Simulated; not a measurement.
# Cu27H5C4N slab: levels of theory

The task, for Cu27H5C4N slab: compare levels of theory; the runs are relaxing the atoms and single point.

Computed with an electronic-structure code (DFT PBE+D3(BJ), scalar-relativistic, plane waves, PAW, and further levels as typed in the inputs, unless a step's input says otherwise).

### Step 1. The starting structure

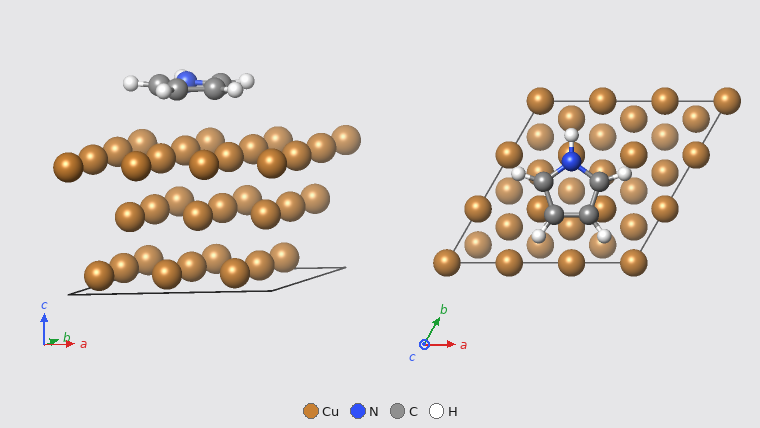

Start, viewed from the side (left, normal up) and from above (right); copper orange, nitrogen blue, carbon grey, hydrogen white. Atoms on the faces are drawn again on the opposite ones.

Structure file:

```xyz
37
Lattice="7.6686 0.0000 0.0000 3.8343 6.6412 0.0000 0.0000 0.0000 22.1742" Properties=species:S:1:pos:R:3 pbc="T T T"
Cu    1.2781    0.7379    9.0000
Cu    3.8343    0.7379    9.0000
Cu    6.3905    0.7379    9.0000
Cu    2.5562    2.9516    9.0000
Cu    5.1124    2.9516    9.0000
Cu    7.6686    2.9516    9.0000
Cu    3.8343    5.1654    9.0000
Cu    6.3905    5.1654    9.0000
Cu    8.9467    5.1654    9.0000
Cu    0.0000    1.4758   11.0871
Cu    2.5562    1.4758   11.0871
Cu    5.1124    1.4758   11.0871
Cu    1.2781    3.6895   11.0871
Cu    3.8343    3.6895   11.0871
Cu    6.3905    3.6895   11.0871
Cu    2.5562    5.9033   11.0871
Cu    5.1124    5.9033   11.0871
Cu    7.6686    5.9033   11.0871
Cu    0.0000    0.0000   13.1742
Cu    2.5562    0.0000   13.1742
Cu    5.1124    0.0000   13.1742
Cu    1.2781    2.2137   13.1742
Cu    3.8343    2.2137   13.1742
Cu    6.3905    2.2137   13.1742
Cu    2.5562    4.4275   13.1742
Cu    5.1124    4.4275   13.1742
Cu    7.6686    4.4275   13.1742
N     5.1124    4.1616   15.7742
C     3.9616    3.3255   15.7742
C     4.4012    1.9727   15.7742
C     5.8236    1.9727   15.7742
C     6.2632    3.3255   15.7742
H     5.1124    5.2416   15.8242
H     2.9345    3.6593   15.8242
H     3.7664    1.0990   15.8242
H     6.4584    1.0990   15.8242
H     7.2903    3.6593   15.8242
```

### Step 2. Relaxing the atoms: Cu27H5C4N slab, no spin

input.yaml reads:

```yaml
crystal:
  lattice:
    - [7.668573042, 0.0, 0.0]
    - [3.834286521, 6.6411790651, 0.0]
    - [0.0, 0.0, 22.1742424462]
  atoms:
    - { symbol: Cu, position: [0.1111111111, 0.1111111111, 0.4058763235] }
    - { symbol: Cu, position: [0.4444444444, 0.1111111111, 0.4058763235] }
    - { symbol: Cu, position: [0.7777777778, 0.1111111111, 0.4058763235] }
    - { symbol: Cu, position: [0.1111111111, 0.4444444444, 0.4058763235] }
    - { symbol: Cu, position: [0.4444444444, 0.4444444444, 0.4058763235] }
    - { symbol: Cu, position: [0.7777777778, 0.4444444444, 0.4058763235] }
    - { symbol: Cu, position: [0.1111111111, 0.7777777778, 0.4058763235] }
    - { symbol: Cu, position: [0.4444444444, 0.7777777778, 0.4058763235] }
    - { symbol: Cu, position: [0.7777777778, 0.7777777778, 0.4058763235] }
    - { symbol: Cu, position: [-0.1111111111, 0.2222222222, 0.5] }
    - { symbol: Cu, position: [0.2222222222, 0.2222222222, 0.5] }
    - { symbol: Cu, position: [0.5555555556, 0.2222222222, 0.5] }
    - { symbol: Cu, position: [-0.1111111111, 0.5555555556, 0.5] }
    - { symbol: Cu, position: [0.2222222222, 0.5555555556, 0.5] }
    - { symbol: Cu, position: [0.5555555556, 0.5555555556, 0.5] }
    - { symbol: Cu, position: [-0.1111111111, 0.8888888889, 0.5] }
    - { symbol: Cu, position: [0.2222222222, 0.8888888889, 0.5] }
    - { symbol: Cu, position: [0.5555555556, 0.8888888889, 0.5] }
    - { symbol: Cu, position: [0.0, 0.0, 0.5941236765] }
    - { symbol: Cu, position: [0.3333333333, 0.0, 0.5941236765] }
    - { symbol: Cu, position: [0.6666666667, 0.0, 0.5941236765] }
    - { symbol: Cu, position: [0.0, 0.3333333333, 0.5941236765] }
    - { symbol: Cu, position: [0.3333333333, 0.3333333333, 0.5941236765] }
    - { symbol: Cu, position: [0.6666666667, 0.3333333333, 0.5941236765] }
    - { symbol: Cu, position: [0.0, 0.6666666667, 0.5941236765] }
    - { symbol: Cu, position: [0.3333333333, 0.6666666667, 0.5941236765] }
    - { symbol: Cu, position: [0.6666666667, 0.6666666667, 0.5941236765] }
    - { symbol: "N", position: [0.3533461629, 0.6266410075, 0.7113768366] }
    - { symbol: C, position: [0.2662293135, 0.5007462787, 0.7113768366] }
    - { symbol: C, position: [0.4253997177, 0.2970443287, 0.7113768366] }
    - { symbol: C, position: [0.610889287, 0.2970443287, 0.7113768366] }
    - { symbol: C, position: [0.5663577411, 0.5007462787, 0.7113768366] }
    - { symbol: H, position: [0.2720353001, 0.7892627331, 0.7136317051] }
    - { symbol: H, position: [0.1071612627, 0.5509991556, 0.7136317051] }
    - { symbol: H, position: [0.4084011186, 0.1654805889, 0.7136317051] }
    - { symbol: H, position: [0.7594516258, 0.1654805889, 0.7136317051] }
    - { symbol: H, position: [0.675172915, 0.5509991556, 0.7136317051] }
scf:
  occupations: { method: gaussian, width: 0.1 }
output:
  forces: true
  write_density: true
  write_potential: true
  elf: true
  volumetric_format: npy
hamiltonian:
  xc: pbe
  dispersion: d3bj
kpoints:
  mp_grid: { grid: [4, 4, 1] }
efield:
  axis: 3
  dipole_correction: true
relax:
  f_tol: 0.01
  max_steps: 70
  constraints: [{ sites: [0, 1, 2, 3, 4, 5, 6, 7, 8] }]
  escape_saddle: false
```

Started as:

```sh
$ dft run input.yaml --threads 8 --pin off --max-ram 16384MiB --backend cpu --events-out ev --progress --plain --runs-dir out
```

Output:

```text
Warning: RAYON_NUM_THREADS=8 ignored (pool sized by the plan → 8); use --threads N
Engine: dft, aarch64-unknown-linux-gnu
Pseudopotentials: kind: paw
Pseudopotential: Cu, paw, valence charge 19, recommended cutoff 420 eV (normal), Cu.paw
Pseudopotential: N, paw, valence charge 5, recommended cutoff 420 eV (normal), N.paw
Pseudopotential: C, paw, valence charge 4, recommended cutoff 420 eV (normal), C.paw
Pseudopotential: H, paw, valence charge 1, recommended cutoff 420 eV (normal), H.paw
Functional definition: PBE
  parameter kappa = 0.804
  parameter beta = 0.06672455060314922
  exchange = pbe_x(kappa = kappa, mu = beta*pi^2/3)
  correlation = pbe_c(beta = beta)
Crystal: 37 atoms, lattice volume = 1129.298 Å³
Basis set: ecut = 420 eV, 22005 PW (Γ), exchange–correlation on 108×108×300 points (8 copies of the dense FFT grid, shifted against one another)
Bands: 324, of which v1, the nominal top of the filled ones, is band 270 counted from 1 (269 counted from 0)
Symmetry: 2 space group operations
Space group: Cm (ITA 8), of the structure as read, at distance tolerance 1.0e-4 Å
k-points: 7 of 16 (time reversal used)
Non-local potential: Cu, projectors of the file, l = 0: 3, l = 1: 2, l = 2: 3, l = 3: 1
Non-local potential: N, projectors of the file, l = 0: 2, l = 1: 2, l = 2: 1
Non-local potential: C, projectors of the file, l = 0: 2, l = 1: 2, l = 2: 1
Non-local potential: H, projectors of the file, l = 0: 2, l = 1: 1
PAW form: soft (Blöchl's): semilocal exchange-correlation on the pseudo side does not see the compensation charge
PAW one-centre angular grid: Cu, 590 points (default); XC on 64 Gauss nodes
PAW one-centre angular grid: N, 110 points (default); XC on 64 Gauss nodes
PAW one-centre angular grid: C, 110 points (default); XC on 64 Gauss nodes
PAW one-centre angular grid: H, 110 points (default); XC on 64 Gauss nodes
Initial density: superposition of atomic densities (neutral atoms: chi_scale 0, normalization atom), corrected by the library's trained network
Initial wavefunctions: pseudopotential atomic-orbital guess
Functional: x = pbe(κ = 0.804, μ = 0.2195149727645171), c = pbe(β = 0.06672455060314922)
SCF iter   1: F=—  HF=-180349.351481 eV  |F-HF|=—  |Δ(HF+E_count)|=         —  Δρ=3.60e-3  dr2=1.01e0  ethr=1.77e-3  p=0.430 e·Å  D=6.89e-2 V/Å  ΔV_dip=-1.53 eV  dr2_dipole=2.83e-1  V_vac-E_F(+/−)=3.38/4.90 eV  ⟨swp⟩=6.6  Hψ=8931  notcnv=0  defer=195
efield: sawtooth ramp at fractional position 0.0098 (placed from the atoms, in the widest stretch of the axis that holds none; the zero of the levels goes with the place), width 0.1000; the density the first Hamiltonian is built on has a dipole p = 0.430 e·Å; the dipole correction subtracts the counter field D = 6.89e-2 V/Å, which shifts the + side's vacuum level by -1.53 eV against the − side's; the planar-averaged density in the ramp window peaks in size at 7.7e-5 e/Å³
preconditioner: auto → LDOS  [metal: Δε(μ)=0.016 eV  Ē_g=7.848 eV  σ=0.100 eV  W_gap=0.09  n_scr=250 (ndim 8)  ℏωp=19.9 eV  f_vac=0.611  D(μ)=28.22/eV (n_scr^D=188)  β→1.0]
SCF iter   2: F=—  HF=-180349.349551 eV  |F-HF|=—  |Δ(HF+E_count)|=   1.93e-3  Δρ=5.63e-3  dr2=3.75e-1  ethr=1.87e-4  p=0.429 e·Å  D=6.87e-2 V/Å  ΔV_dip=-1.52 eV  dr2_dipole=4.19e-2  V_vac-E_F(+/−)=3.30/4.83 eV  ⟨swp⟩=2.0  Hψ=3783  notcnv=0  defer=322
SCF iter   3: F=—  HF=-180349.335622 eV  |F-HF|=—  |Δ(HF+E_count)|=   1.39e-2  Δρ=3.59e-3  dr2=1.70e-1  ethr=6.96e-5  p=0.417 e·Å  D=6.69e-2 V/Å  ΔV_dip=-1.48 eV  dr2_dipole=2.92e-2  V_vac-E_F(+/−)=3.31/4.80 eV  ⟨swp⟩=2.0  Hψ=3395  notcnv=0  defer=322
SCF iter   4: F=—  HF=-180349.315055 eV  |F-HF|=—  |Δ(HF+E_count)|=   2.06e-2  Δρ=2.30e-3  dr2=8.24e-2  ethr=3.15e-5  p=0.410 e·Å  D=6.57e-2 V/Å  ΔV_dip=-1.46 eV  dr2_dipole=1.25e-2  V_vac-E_F(+/−)=3.34/4.80 eV  ⟨swp⟩=2.0  Hψ=3521  notcnv=0  defer=322
[... 65 lines left out ...]
  atom  18  Cu     0.00011191    -0.00020025     0.00017121
  atom  19  Cu    -0.00010103    -0.00021814     0.00009817
  atom  20  Cu     0.00010103    -0.00021814     0.00009817
  atom  21  Cu     0.00000000     0.00044161     0.00037877
  atom  22  Cu     0.00000000     0.00005986     0.00021454
  atom  23  Cu     0.00004786     0.00005669    -0.00118682
  atom  24  Cu    -0.00004786     0.00005669    -0.00118682
  atom  25  Cu     0.00070285    -0.00020152     0.00078551
  atom  26  Cu     0.00000000    -0.00076880     0.00010155
  atom  27  Cu    -0.00070285    -0.00020152     0.00078551
  atom  28  N      0.00000000     0.00102548    -0.00221826
  atom  29  C     -0.00321812    -0.00196023     0.00033629
  atom  30  C      0.00278300     0.00104137     0.00093240
  atom  31  C     -0.00278300     0.00104137     0.00093240
  atom  32  C      0.00321812    -0.00196023     0.00033629
  atom  33  H      0.00000000    -0.00237996     0.00184049
  atom  34  H      0.00370618     0.00003605     0.00012827
  atom  35  H      0.00042994     0.00120217    -0.00011160
  atom  36  H     -0.00042994     0.00120217    -0.00011160
  atom  37  H     -0.00370618     0.00003605     0.00012827
  max |Σ_I F_I| component: 5.52e-5 eV/Å
--- Band table (eV; the first three rows and the last of 7) ---
[... 4 lines left out ...]
--- Relaxed structure (10 steps of the walk, 10 accepted, 0 SCFs on fresh bases) ---
  F+E_penalty+E_count = -180349.76425594 eV   max|allowed force component| = 3.706e-3 eV/Å
  atoms:
    - { symbol: Cu, position: [0.11111111111666669, 0.1111111111, 0.4058763235] }
    - { symbol: Cu, position: [0.4444444444166666, 0.1111111111, 0.4058763235] }
    - { symbol: Cu, position: [0.7777777778166666, 0.1111111111, 0.4058763235] }
    - { symbol: Cu, position: [0.11111111111666663, 0.4444444444, 0.4058763235] }
    - { symbol: Cu, position: [0.44444444446666675, 0.4444444444, 0.4058763235] }
    - { symbol: Cu, position: [0.7777777778166667, 0.4444444444, 0.4058763235] }
    - { symbol: Cu, position: [0.1111111111166666, 0.7777777778000001, 0.4058763235] }
    - { symbol: Cu, position: [0.44444444441666653, 0.7777777778000001, 0.4058763235] }
    - { symbol: Cu, position: [0.7777777777666665, 0.7777777778000001, 0.4058763235] }
    - { symbol: Cu, position: [-0.11217708158317967, 0.22253575409047066, 0.497889130441954] }
    - { symbol: Cu, position: [0.22297466082604245, 0.22253575409047066, 0.497889130441954] }
    - { symbol: Cu, position: [0.5551142693696719, 0.22310479459398974, 0.49865567396128196] }
    - { symbol: Cu, position: [-0.11092985632663604, 0.5551930459866056, 0.4976657987677489] }
    - { symbol: Cu, position: [0.22229043346396754, 0.5544727010592743, 0.49784744687766663] }
    - { symbol: Cu, position: [0.5565701988100916, 0.5544727010592743, 0.49784744687766663] }
    - { symbol: Cu, position: [-0.11082518589401635, 0.8890602642264385, 0.49753912412096046] }
    - { symbol: Cu, position: [0.22171410285355936, 0.8899051276262145, 0.49674419400724734] }
    - { symbol: Cu, position: [0.555098255000911, 0.8890602642264385, 0.49753912412096046] }
    - { symbol: Cu, position: [0.0011257755004888158, -0.0008121298997918368, 0.5893382962096448] }
    - { symbol: Cu, position: [0.3330196877326364, -0.0008121298997918368, 0.5893382962096448] }
    - { symbol: Cu, position: [0.6680137852704805, -0.002694237207627707, 0.5890472992039283] }
    - { symbol: Cu, position: [1.9796784116482558e-5, 0.3332937397651004, 0.5893673749266485] }
    - { symbol: Cu, position: [0.33151756873121163, 0.3329382015504188, 0.5909747383919677] }
    - { symbol: Cu, position: [0.6688775630517029, 0.3329382015504188, 0.5909747383919677] }
    - { symbol: Cu, position: [-0.00114019831989276, 0.6673684806874062, 0.5894853195743083] }
    - { symbol: Cu, position: [0.3312346731232658, 0.6708639870868018, 0.5870518219579776] }
    - { symbol: Cu, position: [0.6671050509658201, 0.6673684806874062, 0.5894853195743083] }
    - { symbol: N, position: [0.36956748932939154, 0.5941983546745502, 0.716247111729885] }
    - { symbol: C, position: [0.28168339169948536, 0.4758571411381526, 0.7137812895523192] }
    - { symbol: C, position: [0.43537082306638675, 0.2760003241404547, 0.7122075420154743] }
    - { symbol: C, position: [0.6219621861264919, 0.2760003241404547, 0.7122075420154743] }
    - { symbol: C, position: [0.5757928004956954, 0.4758571411381526, 0.7137812895523192] }
    - { symbol: H, position: [0.2938606861795289, 0.7456119609742755, 0.7093058786305094] }
    - { symbol: H, position: [0.11950947198720957, 0.541481193603585, 0.7144900512137446] }
    - { symbol: H, position: [0.4158841776540134, 0.14538287793589785, 0.7127934755747376] }
    - { symbol: H, position: [0.7720662777434217, 0.14538287793589785, 0.7127934755747376] }
    - { symbol: H, position: [0.6723426677425388, 0.541481193603585, 0.7144900512137446] }
```

It took 11 min on 8 threads of Arm Neoverse V1, shared host; peak memory 12 GiB.

Relaxation path:

| step | energy from step 1 (eV/cell) | largest force component (eV/Å) |
| --- | --- | --- |
| 1 | 0.0000 | 2.3089 |
| 2 | -0.3405 | 1.0453 |
| 3 | -0.4400 | 0.4078 |
| 4 | -0.4504 | 0.2116 |
| 5 | -0.4532 | 0.0431 |
| 6 | -0.4542 | 0.0245 |
| 7 | -0.4546 | 0.0121 |
| 8 | -0.4547 | 0.0059 |
| 9 | -0.4547 | 0.0055 |
| 10 | -0.4548 | 0.0037 |

Step 1 is the start.

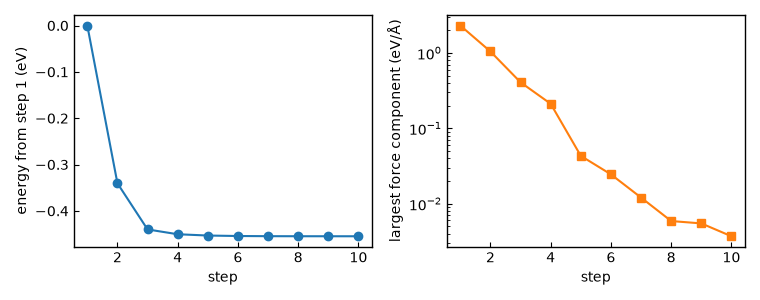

Energy and largest force along the relaxation.

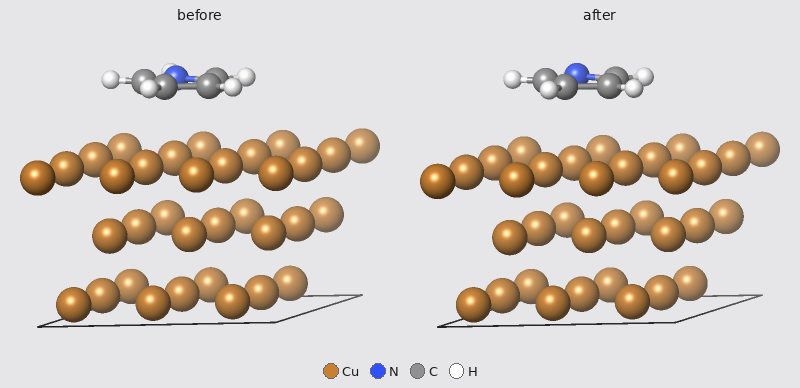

Before and after, at one scale.

The cell repeats along c, and a dipole correction in the vacuum removes the field between the copies.

Atoms 1, 2, 3, 4, 5, 6, 7, 8, 9 (counted from 1; the input counts from 0) are held at their places.

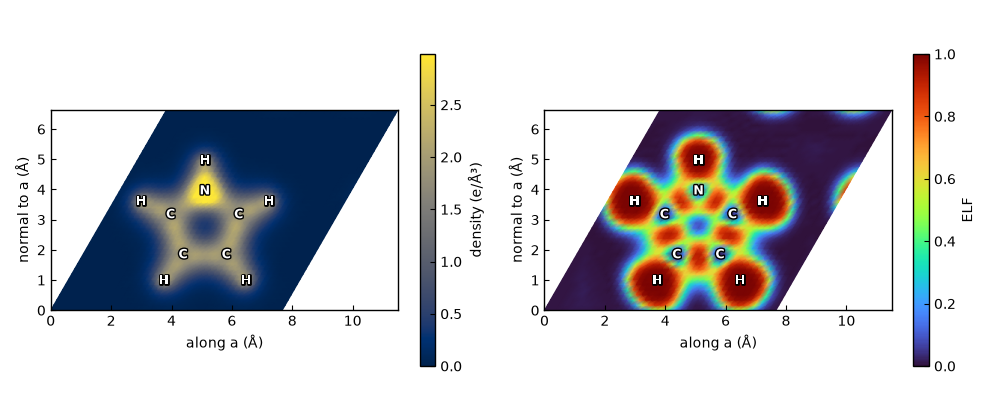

Density (left) and ELF (right) in a lattice plane of the grid's cell (edges 7.67 and 7.67 Å, at 0.712 of the third edge), which holds N and C and H. Only atoms in the plane are labelled; the density scale stops at 2.99 e/Å³. Both are smooth fields of the valence electrons: close to the nuclei they are not physical.

The highest ELF values outside the cores: 1.00 at H; 0.92 on the C–C line, 0.7 Å from C; 0.90 on the N–C line, 0.6 Å from N.

### Step 3. Single point: PBE

It takes the final geometry of step 2.

input.yaml reads:

```yaml
crystal:
  lattice:
    - [7.668573042, 0.0, 0.0]
    - [3.834286521, 6.6411790651, 0.0]
    - [0.0, 0.0, 22.1742424462]
  atoms:
    - { symbol: Cu, position: [0.1111111111, 0.1111111111, 0.4058763235] }
    - { symbol: Cu, position: [0.4444444444, 0.1111111111, 0.4058763235] }
    - { symbol: Cu, position: [0.7777777778, 0.1111111111, 0.4058763235] }
    - { symbol: Cu, position: [0.1111111111, 0.4444444444, 0.4058763235] }
    - { symbol: Cu, position: [0.4444444445, 0.4444444444, 0.4058763235] }
    - { symbol: Cu, position: [0.7777777778, 0.4444444444, 0.4058763235] }
    - { symbol: Cu, position: [0.1111111111, 0.7777777778, 0.4058763235] }
    - { symbol: Cu, position: [0.4444444444, 0.7777777778, 0.4058763235] }
    - { symbol: Cu, position: [0.7777777778, 0.7777777778, 0.4058763235] }
    - { symbol: Cu, position: [-0.1121770816, 0.2225357541, 0.4978891304] }
    - { symbol: Cu, position: [0.2229746608, 0.2225357541, 0.4978891304] }
    - { symbol: Cu, position: [0.5551142694, 0.2231047946, 0.498655674] }
    - { symbol: Cu, position: [-0.1109298563, 0.555193046, 0.4976657988] }
    - { symbol: Cu, position: [0.2222904335, 0.5544727011, 0.4978474469] }
    - { symbol: Cu, position: [0.5565701988, 0.5544727011, 0.4978474469] }
    - { symbol: Cu, position: [-0.1108251859, 0.8890602642, 0.4975391241] }
    - { symbol: Cu, position: [0.2217141029, 0.8899051276, 0.496744194] }
    - { symbol: Cu, position: [0.555098255, 0.8890602642, 0.4975391241] }
    - { symbol: Cu, position: [0.0011257755, -0.0008121299, 0.5893382962] }
    - { symbol: Cu, position: [0.3330196877, -0.0008121299, 0.5893382962] }
    - { symbol: Cu, position: [0.6680137853, -0.0026942372, 0.5890472992] }
    - { symbol: Cu, position: [1.97968e-05, 0.3332937398, 0.5893673749] }
    - { symbol: Cu, position: [0.3315175687, 0.3329382016, 0.5909747384] }
    - { symbol: Cu, position: [0.6688775631, 0.3329382016, 0.5909747384] }
    - { symbol: Cu, position: [-0.0011401983, 0.6673684807, 0.5894853196] }
    - { symbol: Cu, position: [0.3312346731, 0.6708639871, 0.587051822] }
    - { symbol: Cu, position: [0.667105051, 0.6673684807, 0.5894853196] }
    - { symbol: "N", position: [0.3695674893, 0.5941983547, 0.7162471117] }
    - { symbol: C, position: [0.2816833917, 0.4758571411, 0.7137812896] }
    - { symbol: C, position: [0.4353708231, 0.2760003241, 0.712207542] }
    - { symbol: C, position: [0.6219621861, 0.2760003241, 0.712207542] }
    - { symbol: C, position: [0.5757928005, 0.4758571411, 0.7137812896] }
    - { symbol: H, position: [0.2938606862, 0.745611961, 0.7093058786] }
    - { symbol: H, position: [0.119509472, 0.5414811936, 0.7144900512] }
    - { symbol: H, position: [0.4158841777, 0.1453828779, 0.7127934756] }
    - { symbol: H, position: [0.7720662777, 0.1453828779, 0.7127934756] }
    - { symbol: H, position: [0.6723426677, 0.5414811936, 0.7144900512] }
scf:
  occupations: { method: gaussian, width: 0.1 }
output:
  forces: true
hamiltonian:
  xc: pbe
kpoints:
  mp_grid: { grid: [4, 4, 1] }
efield:
  axis: 3
  dipole_correction: true
```

Started as:

```sh
$ dft run input.yaml --threads 8 --pin off --max-ram 16384MiB --backend cpu --events-out ev --progress --plain --runs-dir out
```

Output (excerpt; [...] marks lines left out):

```text
Warning: RAYON_NUM_THREADS=8 ignored (pool sized by the plan → 8); use --threads N
[...]
[... 6 set-up lines as earlier in the session ...]
[...]
Crystal: 37 atoms, lattice volume = 1129.298 Å³
Basis set: ecut = 420 eV, 22005 PW (Γ), exchange–correlation on 108×108×300 points (8 copies of the dense FFT grid, shifted against one another)
Bands: 307, of which v1, the nominal top of the filled ones, is band 270 counted from 1 (269 counted from 0)
[... 2 set-up lines as earlier in the session ...]
[...]
SCF converged after 15 iterations
Free energy (F): -180338.236563 eV
[...]
E sigma→0 (E₀):  -180338.164145 eV
Entropy (-TS):   -0.144835 eV (-3.914 meV/atom)
Fermi energy:    2.331455 eV
Dipole field:    D = 0.049772 V/Å  (p = 0.310623 e·Å, saw-weighted, corrected)
Work function:   Φ+ = 3.6599 eV   Φ− = 4.7636 eV
Levels:          The Fermi level and band energies are counted from a zero that moves with the ramp; work functions are not
[...]
--- Forces (eV/Å), atoms counted from 1 ---
  atom   1  Cu     0.00000000     0.02439816    -0.15631976
  atom   2  Cu     0.00966206     0.00966992    -0.11928660
  atom   3  Cu    -0.00966206     0.00966992    -0.11928660
  atom   4  Cu     0.00121676     0.00190420    -0.14843345
  atom   5  Cu     0.00000000    -0.00468280    -0.13335145
  atom   6  Cu    -0.00121676     0.00190420    -0.14843345
  atom   7  Cu    -0.01140284    -0.01847445    -0.16551214
  atom   8  Cu     0.01140284    -0.01847445    -0.16551214
[...]
```

Run time: 75 s. Hardware: 8 threads of Arm Neoverse V1, shared host; peak memory 8.2 GiB.

(Continued in part 2 of 2.)
